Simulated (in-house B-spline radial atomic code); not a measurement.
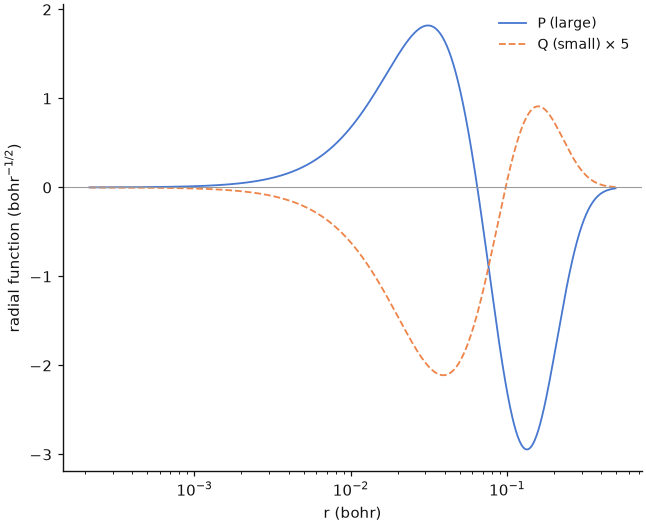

The Pu⁷⁶⁺ ion; electrons: [Ar]. Method: Dirac-Hartree-Fock, average of configuration, Fermi nucleus, basis-set limit; computed with an in-house B-spline radial code.

The plot shows the large and small radial components of the 3p3/2 spinor.

What does the plot show?

The spinor has κ = −2: the large component has l = 1 and 1 radial node (r = 0.0645 bohr), the small one has l = 2. The small component carries 1.1 % of the norm; ⟨r⟩ = 0.141 bohr and the eigenvalue is −10.24 keV.

Timing: a run of the calculation behind this took 0.38 s (wall time) on one thread (processor not recorded).
